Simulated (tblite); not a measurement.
**Geometry relaxation of C4H12N2Si**

- system: C4H12N2Si
- method: GFN2-xTB geometry optimisation, gas phase (tblite 0.8.0)

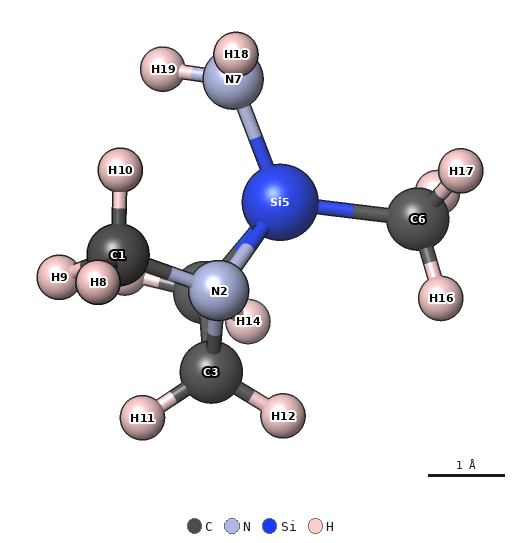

Fig. 1: The starting structure (ball-and-stick view, seen at a tilt; atoms are numbered from 1 in the order of the input).

## Input file
```
{"job": {"kind": "relax", "xc": "GFN2-xTB", "basis": "xTB"}, "charge": 0, "multiplicity": 1}
C      1.566300     1.225200    -0.446700
N      0.523100     0.304600    -0.910300
C      0.978200    -1.074300    -0.897400
C      0.553700    -1.158900     0.548100
Si    -0.764700     0.088600     0.298400
C     -2.341400    -0.672100    -0.275700
N     -0.842500     1.468100     1.380100
H      2.026500     1.789800    -1.289500
H      2.338500     0.672800     0.140700
H      1.089800     1.981500     0.220300
H      2.059000    -1.145300    -1.076300
H      0.347800    -1.736800    -1.525500
H      1.394000    -0.887900     1.207500
H      0.127900    -2.185900     0.722600
H     -2.792500    -1.246600     0.562000
H     -2.184200    -1.347200    -1.118900
H     -3.065400     0.112300    -0.540400
H     -0.939700     2.377700     0.904600
H     -0.084300     1.443700     2.089200
```

The first line tells a small driver script what to run in tblite; the rest is the geometry in Å.

Machine: 1 CPU thread, shared host.

Command:
```bash
OMP_NUM_THREADS=1 python <driver script> task.json out
```

## Output
```
step      E/eV     max force
  0    -603.96231    5.215
  1    -604.48678    1.616
  2    -604.64299    1.364
  3    -604.76923    0.689
  4    -604.82216    0.694
  5    -604.86317    0.509
  6    -604.89617    0.362
  7    -604.92640    0.376
  8    -604.94584    0.338
  9    -604.96255    0.392
 10    -604.98285    0.393
 11    -605.00727    0.378
 12    -605.03367    0.332
 13    -605.06117    0.335
 14    -605.09097    0.462
 15    -605.12307    0.461
 16    -605.15503    0.375
 17    -605.18350    0.328
 18    -605.20730    0.324
 19    -605.22808    0.336
 20    -605.24662    0.347
 21    -605.26680    0.339
 22    -605.29058    0.433
 23    -605.29543    0.979
 24    -605.33830    0.635
 25    -605.36091    0.284
 26    -605.38452    0.302
 27    -605.40414    0.281
 28    -605.42456    0.314
 29    -605.44728    0.304
 30    -605.46739    0.547
 31    -605.49833    0.556
 32    -605.52177    0.412
 33    -605.55270    0.450
 34    -605.56513    0.382
 35    -605.58607    0.263
 36    -605.59279    0.884
 37    -605.60675    0.262
 38    -605.61611    0.221
 39    -605.63046    0.261
 40    -605.64188    0.306
 41    -605.65517    0.241
 42    -605.66631    0.236
 43    -605.67431    0.531
 44    -605.68565    0.332
 45    -605.69795    0.235
 46    -605.71679    0.249
 47    -605.72470    0.211
 48    -605.73902    0.276
 49    -605.75005    0.287
 50    -605.75886    0.222
 51    -605.76493    0.421
 52    -605.77144    0.164
 53    -605.77646    0.203
 54    -605.77892    0.193
 55    -605.78056    0.137
 56    -605.78176    0.086
 57    -605.78263    0.054
 58    -605.78326    0.052
 59    -605.78380    0.052
 60    -605.78440    0.055
 61    -605.78515    0.060
 62    -605.78602    0.070
 63    -605.78682    0.077
 64    -605.78750    0.080
 65    -605.78817    0.072
 66    -605.78895    0.078
 67    -605.78978    0.073
 68    -605.79047    0.048
 69    -605.79093    0.044
 70    -605.79124    0.037
 71    -605.79151    0.032
 72    -605.79175    0.032
 73    -605.79194    0.037
 74    -605.79211    0.053
 75    -605.79229    0.053
 76    -605.79249    0.046
 77    -605.79267    0.027
 78    -605.79282    0.026
 79    -605.79293    0.026
 80    -605.79304    0.026
 81    -605.79318    0.024
 82    -605.79333    0.022
 83    -605.79347    0.021
 84    -605.79357    0.022
 85    -605.79363    0.017
 86    -605.79370    0.021
 87    -605.79378    0.022
 88    -605.79388    0.021
 89    -605.79398    0.022
 90    -605.79406    0.019
 91    -605.79414    0.019
 92    -605.79420    0.018
 93    -605.79425    0.016
 94    -605.79429    0.012
 95    -605.79432    0.010
 96    -605.79434    0.010
 97    -605.79437    0.010
```

## Trajectory as extended XYZ (Å, eV, eV/Å), 6 of the 98 frames kept, from step=0 to step=97
```
19
Properties=species:S:1:pos:R:3:forces:R:3 step=0 energy=-603.96231
C     1.5663    1.2252   -0.4467   -0.2590   0.3560  -0.1320
N     0.5231    0.3046   -0.9103    0.2830   3.0840  -2.7530
C     0.9782   -1.0743   -0.8974   -0.1370   0.3740   0.8920
C     0.5537   -1.1589    0.5481    0.4520  -4.8090   1.9660
Si   -0.7647    0.0886    0.2984    0.5420   1.7700   0.4520
C    -2.3414   -0.6721   -0.2757   -1.4830  -0.1990   0.1310
N    -0.8425    1.4681    1.3801    0.2150  -0.1670   0.1020
H     2.0265    1.7898   -1.2895   -0.1110  -0.5740   0.4180
H     2.3385    0.6728    0.1407   -0.3100   0.6010  -0.4940
H     1.0898    1.9815    0.2203    0.6250  -0.4090  -0.5230
H     2.0590   -1.1453   -1.0763   -0.4680  -0.2770  -0.2410
H     0.3478   -1.7368   -1.5255    0.6750   0.5600   0.0430
H     1.3940   -0.8879    1.2075   -0.6340  -0.5180  -0.0460
H     0.1279   -2.1859    0.7226    0.9360   0.4120   0.8140
H    -2.7925   -1.2466    0.5620    0.2870   0.3330  -0.6480
H    -2.1842   -1.3472   -1.1189   -0.1690   0.2480   0.2020
H    -3.0654    0.1123   -0.5404    0.2280  -0.4930  -0.0780
H    -0.9397    2.3777    0.9046    0.2060  -0.7430   0.6780
H    -0.0843    1.4437    2.0892   -0.8790   0.4510  -0.7840
19
Properties=species:S:1:pos:R:3:forces:R:3 step=19 energy=-605.22808
C     1.6733    1.3687   -0.7135   -0.1530  -0.1910  -0.0470
N     0.6305    0.3692   -0.6862   -0.0710  -0.1090  -0.0580
C     1.0464   -1.0463   -0.7247    0.1000   0.2080  -0.1650
C     0.5061   -1.4854    0.6364    0.0860   0.0940  -0.1640
Si   -0.6647    0.0262    0.4537    0.0010   0.0040  -0.0400
C    -2.3458   -0.5251   -0.2734    0.1470   0.0970  -0.0050
N    -1.0286    1.2676    1.6054   -0.0180   0.0140   0.0210
H     2.0263    1.4880   -1.7473    0.0390   0.1410   0.2040
H     2.5201    1.0800   -0.0746    0.0460  -0.0960  -0.1280
H     1.3204    2.3232   -0.3186   -0.1950  -0.0880  -0.2480
H     2.1201   -1.1685   -0.8815   -0.0270   0.0170   0.0560
H     0.5029   -1.5536   -1.5327    0.2150   0.0630   0.0220
H     1.2752   -1.3120    1.3802    0.0220  -0.0880   0.1990
H     0.2056   -2.5225    0.6678   -0.2810  -0.0770   0.1680
H    -2.8880   -1.0883    0.4799   -0.0130   0.0470  -0.0040
H    -2.2256   -1.1708   -1.1365    0.0790   0.0120   0.0050
H    -2.9718    0.3076   -0.5772    0.0680   0.0290   0.0590
H    -1.3827    2.1007    1.1635   -0.1640   0.0320   0.0650
H    -0.3296    1.5506    2.2718    0.1200  -0.1070   0.0600
19
Properties=species:S:1:pos:R:3:forces:R:3 step=39 energy=-605.63046
C     1.5601    1.3676   -1.1198   -0.1380  -0.0800  -0.0300
N     0.8324    0.3182   -0.4650    0.0220   0.0820   0.1000
C     1.3152   -1.0581   -0.4629    0.0130   0.1200  -0.0100
C     0.3937   -1.5912    0.6351   -0.0590   0.0080   0.0060
Si   -0.5468    0.0863    0.5435   -0.0370  -0.2440   0.0850
C    -2.2050   -0.2094   -0.3326   -0.0690  -0.0250  -0.0310
N    -0.9891    1.0715    1.8832    0.1300  -0.0390  -0.0950
H     1.8149    1.0520   -2.1354    0.0420   0.0900  -0.0740
H     2.4929    1.5998   -0.5853   -0.0470   0.0000  -0.0510
H     0.9466    2.2705   -1.1711    0.0890  -0.1430   0.0390
H     2.3807   -1.1196   -0.2326    0.1040   0.0340   0.0810
H     1.1526   -1.5510   -1.4314   -0.0100   0.0940   0.0380
H     0.9495   -1.8109    1.5422   -0.1110   0.0190   0.0080
H    -0.1701   -2.4771    0.3483    0.1080   0.0590   0.0500
H    -2.8613   -0.7357    0.3532   -0.1420   0.0770  -0.0710
H    -2.0735   -0.8444   -1.2017   -0.0130   0.0270  -0.0430
H    -2.6950    0.7035   -0.6568   -0.0030  -0.0410   0.0570
H    -1.9317    1.4105    1.9464    0.0380   0.0370   0.0150
H    -0.3759    1.5268    2.5353    0.0820  -0.0770  -0.0740
19
Properties=species:S:1:pos:R:3:forces:R:3 step=58 energy=-605.78326
C     1.4197    1.3337   -1.1845    0.0260   0.0050  -0.0230
N     0.8507    0.3242   -0.3446   -0.0090  -0.0100  -0.0400
C     1.4297   -1.0053   -0.2689    0.0090   0.0220  -0.0060
C     0.3673   -1.6298    0.6413    0.0190   0.0230   0.0030
Si   -0.6265    0.0050    0.4799    0.0200  -0.0210   0.0120
C    -2.2883   -0.1388   -0.4317    0.0280   0.0200   0.0170
N    -0.8296    1.1331    1.7682   -0.0350  -0.0200  -0.0330
H     1.5826    0.9567   -2.2017   -0.0120   0.0020  -0.0240
H     2.3864    1.6745   -0.7931    0.0160  -0.0380   0.0070
H     0.7500    2.1885   -1.2318   -0.0350  -0.0100   0.0270
H     2.4401   -0.9855    0.1565   -0.0240   0.0080   0.0260
H     1.4870   -1.4837   -1.2548   -0.0020  -0.0050   0.0090
H     0.7523   -1.8490    1.6316    0.0100  -0.0210   0.0220
H    -0.0727   -2.5372    0.2412    0.0210   0.0010  -0.0200
H    -3.0406   -0.6089    0.1923   -0.0090   0.0010   0.0040
H    -2.1908   -0.7295   -1.3367   -0.0070   0.0030   0.0070
H    -2.6581    0.8404   -0.7118   -0.0090   0.0380  -0.0010
H    -1.7087    1.2208    2.2466   -0.0270  -0.0150  -0.0130
H    -0.0603    1.3000    2.3944    0.0200   0.0190   0.0270
19
Properties=species:S:1:pos:R:3:forces:R:3 step=78 energy=-605.79282
C     1.3918    1.3088   -1.2257   -0.0120   0.0230   0.0010
N     0.8305    0.3004   -0.3823    0.0010  -0.0030  -0.0010
C     1.4650   -0.9946   -0.2332    0.0080   0.0000   0.0090
C     0.3874   -1.6433    0.6416    0.0020  -0.0060   0.0020
Si   -0.6234   -0.0183    0.4788    0.0020  -0.0030  -0.0060
C    -2.2887   -0.0919   -0.4295   -0.0060  -0.0010  -0.0020
N    -0.8466    1.0945    1.7784    0.0050  -0.0070   0.0030
H     1.5118    0.9454   -2.2545    0.0040   0.0140  -0.0060
H     2.3765    1.6227   -0.8585    0.0150  -0.0120  -0.0100
H     0.7319    2.1725   -1.2316   -0.0030   0.0090  -0.0090
H     2.4437   -0.9083    0.2530    0.0110  -0.0160   0.0140
H     1.6063   -1.4971   -1.1978   -0.0080  -0.0060   0.0080
H     0.7435   -1.8890    1.6372    0.0130   0.0030   0.0000
H    -0.0306   -2.5438    0.2028   -0.0040   0.0100   0.0020
H    -3.0597   -0.5399    0.1877   -0.0040   0.0070   0.0100
H    -2.2226   -0.6678   -1.3460    0.0050   0.0000  -0.0020
H    -2.6129    0.9102   -0.6871   -0.0140  -0.0010  -0.0020
H    -1.7290    1.1447    2.2571   -0.0070   0.0080  -0.0040
H    -0.0846    1.3039    2.4023   -0.0050  -0.0210  -0.0060
19
Properties=species:S:1:pos:R:3:forces:R:3 step=97 energy=-605.79437
C     1.3984    1.3128   -1.2298   -0.0020  -0.0030  -0.0020
N     0.8318    0.2980   -0.3957   -0.0020   0.0040   0.0000
C     1.4707   -0.9940   -0.2332    0.0000   0.0030  -0.0020
C     0.3937   -1.6378    0.6452   -0.0060   0.0020   0.0010
Si   -0.6232   -0.0194    0.4654    0.0000   0.0090   0.0040
C    -2.2976   -0.0927   -0.4273    0.0060  -0.0030   0.0020
N    -0.8481    1.0842    1.7721    0.0000   0.0000   0.0060
H     1.4914    0.9734   -2.2699   -0.0060  -0.0010   0.0000
H     2.3979    1.5939   -0.8765   -0.0040  -0.0040   0.0020
H     0.7580    2.1912   -1.2031    0.0050  -0.0040  -0.0020
H     2.4479   -0.9023    0.2554    0.0050  -0.0010   0.0060
H     1.6146   -1.5076   -1.1910    0.0000   0.0020  -0.0090
H     0.7503   -1.8696    1.6439    0.0010  -0.0010   0.0040
H    -0.0214   -2.5442    0.2170    0.0030  -0.0030  -0.0050
H    -3.0593   -0.5374    0.2043   -0.0030   0.0070  -0.0050
H    -2.2451   -0.6725   -1.3422    0.0050  -0.0010   0.0000
H    -2.6259    0.9084   -0.6846   -0.0010  -0.0070   0.0030
H    -1.7442    1.1668    2.2198    0.0020   0.0040  -0.0010
H    -0.0998    1.2582    2.4226   -0.0040  -0.0050  -0.0010
```

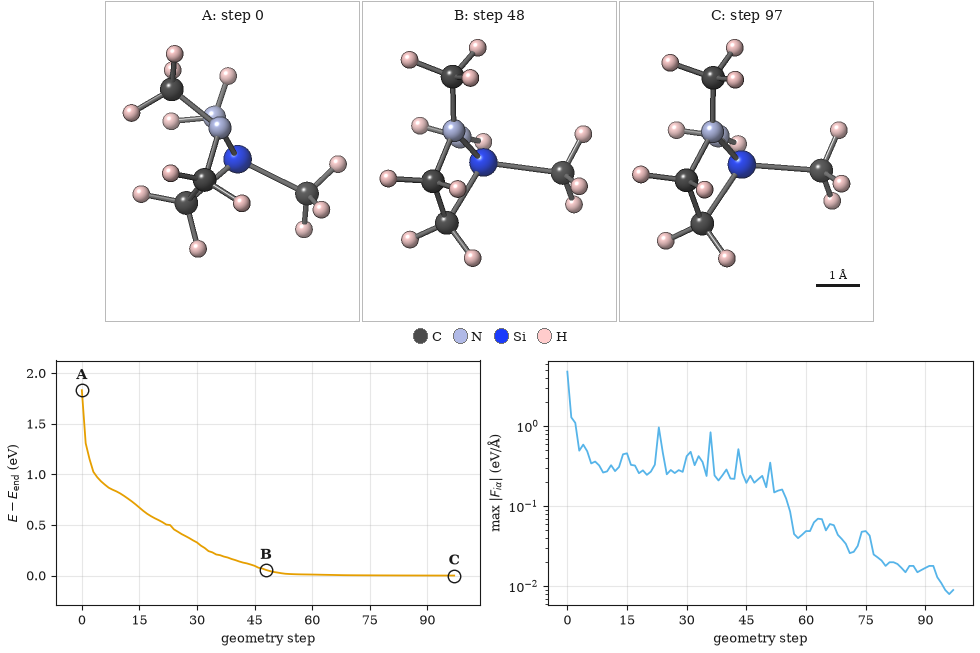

Fig. 2: Frames of the relaxation (ball-and-stick view, seen at a tilt) above the curves, on which the letters mark them (steps are counted from 0).

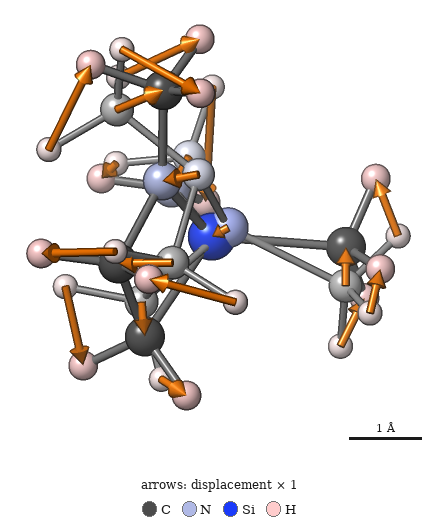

Fig. 3: Start (faint) and end (solid) with the displacements as orange arrows, at true length (ball-and-stick view, seen at a tilt). The two geometries are laid on each other by the best rigid fit. The atom that moves furthest after the best rigid fit is H18 (1.94 Å). Largest moves by element: H 1.94 Å, C 0.88 Å, N 0.56 Å, Si 0.27 Å. Distances before and after: C4–Si5 1.832 → 1.920 Å, N2–Si5 1.779 → 1.720 Å, Si5–C6 1.842 → 1.899 Å, C4–H14 1.125 → 1.085 Å. Among the angles that change: C1–N2–Si5 112.1° → 139.3°, C6–Si5–N7 118.6° → 105.4°, C1–N2–C3 111.7° → 121.5°. Over 97 geometry steps the energy falls by 1.832 eV. The largest force component goes from 4.8 to 0.009 eV/Å. (Atoms are counted from 1 in the order of the input.)

## Summary

```csv
quantity,value
outcome,converged
total energy,−605.7944 eV
wall time,1.1 s
peak memory,0.18 GiB
```

Hardware: one thread of Arm Neoverse N1. The machine was shared with other jobs.
